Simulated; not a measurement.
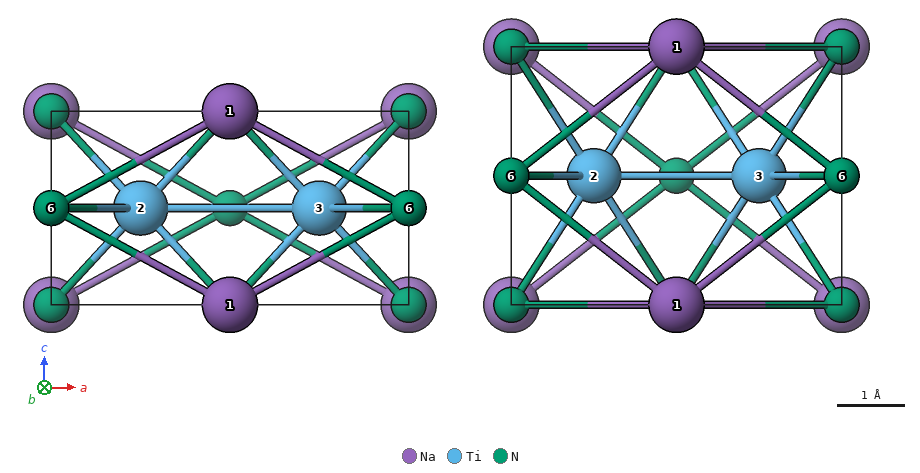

Two geometries of crystalline NaTi2N3 (built on the CeAl2Cu3-65 type type), drawn at one scale. One is the start of a relaxation, the other its converged end. Style: ball-and-stick. Shown: the conventional cell (2 times the calculation's cell), along the b axis. Lengths and directions refer to the drawn axes.

Level of theory: DFT, PBEsol, plane waves, PAW. (plane-wave cutoff 420 eV; k-point mesh 6 × 6 × 6; occupations fermi dirac; smearing width 0.03 eV; no spin polarisation; cell and atoms relaxed; force threshold 0.01 eV/Å; at most 120 steps)

> Which of the two is the end point?

The left one is the relaxed one. The energy falls by 1033 meV per atom in 13 accepted moves (16 points after the start). Largest force component: 2.7 eV/Å at the start, 0.00025 eV/Å at the end. The pressure goes from −23.16 to 0.00 GPa. The SCF was repeated 3 times at an unchanged geometry on a basis and grid sized afresh for the cell, which shifted the energy by 11.4 meV per atom at most. The largest moves relative to the cell, 1.10 Å, are those of N atoms. Ti and Na stay in place. The volume changes by −7.3 %, with a 4.957 → 5.361 Å (+8.2 %), b 8.289 → 9.476 Å (+14.3 %), c 3.875 → 2.904 Å (−25.1 %). Near-neighbour distances that change, for instance: Ti–Ti 3.875 → 2.904 Å, Na–Na 3.875 → 2.904 Å, N–Na 2.815 → 3.751 Å, N–Na 2.810 → 2.114 Å. Near contacts open, among them: N–Na (2.82 → 3.75 Å). Among the angles between lasting bonds that change: Na–N–Ti 72.2° → 97.3°, Ti–N–Ti 61.7° → 84.6°, Ti–N–Ti 144.5° → 165.3°. The space group stays Cmmm (No. 65). Cost: 49 s on 2 threads of Intel(R) Xeon(R) Platinum 8488C (Sapphire Rapids), on a shared host, peak memory 0.47 GiB.
